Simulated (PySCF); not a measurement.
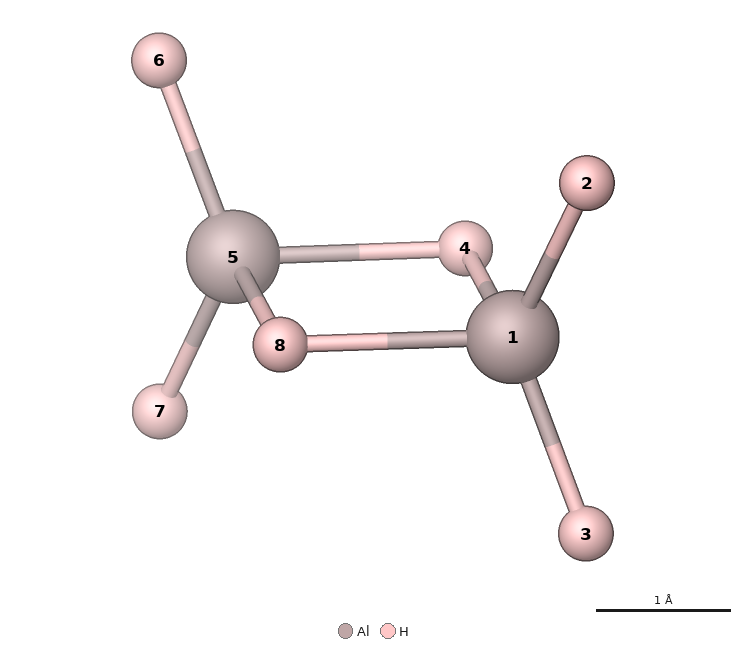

Orthographic view. Distant atoms are faded towards the background colour. Computed geometry: PBE0-D3(BJ)/def2-SVP optimisation. No frequency run is at hand to confirm it as a minimum.

Give the geometry as a Z-matrix, atoms in numerical order, with these reference atoms: 2 to 1; 3 to 1, 2; 4 to 1, 2, 3; 5 to 4, 1, 2; 6 to 5, 4, 1; 7 to 5, 6, 4; 8 to 5, 7, 4.

```
Al 
H    1   1.581
H    1   1.582   2   128.4
H    1   1.745   2   109.0   3  -135.2
Al   4   1.744   1    96.6   2  -108.1
H    5   1.582   4   108.9   1   108.0
H    5   1.581   6   128.5   4  -135.3
H    5   1.744   7   108.9   4   -89.4
```

Cost: the PBE0-D3(BJ)/def2-SVP geometry optimisation behind this (8 atoms in its input) took 36 s of wall time on one thread (processor not recorded).
